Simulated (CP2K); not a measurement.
# 3-methylfuran: bond lengths and angles

3-methylfuran (C₅H₆O), its geometry optimised with PBE in CP2K. Hydrogen atoms carry no label.

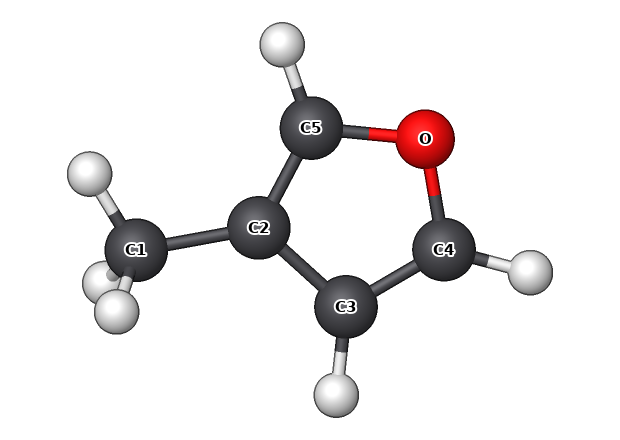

All atoms other than hydrogen lie in one plane, to within 0.01 Å. Among the bonds without hydrogen the shortest is a C–C bond with 1.364 Å, the longest a C–C bond with 1.498 Å.

| bond | length (Å) |
| --- | --- |
| C1–C2 | 1.498 |
| C2–C3 | 1.440 |
| C2–C5 | 1.368 |
| C3–C4 | 1.364 |
| C4–O | 1.374 |
| O–C5 | 1.379 |

| angle | degrees |
| --- | --- |
| C1–C2–C3 | 127.3 |
| C1–C2–C5 | 127.3 |
| C3–C2–C5 | 105.5 |
| C2–C3–C4 | 106.9 |
| C3–C4–O | 110.4 |
| C4–O–C5 | 106.2 |
| C2–C5–O | 111.0 |

The run (CP2K, relaxation, PBE, C5H6O, 12 atoms, basis TZV2P-MOLOPT) took 12 min on 2 threads of Arm Neoverse V1, shared host.
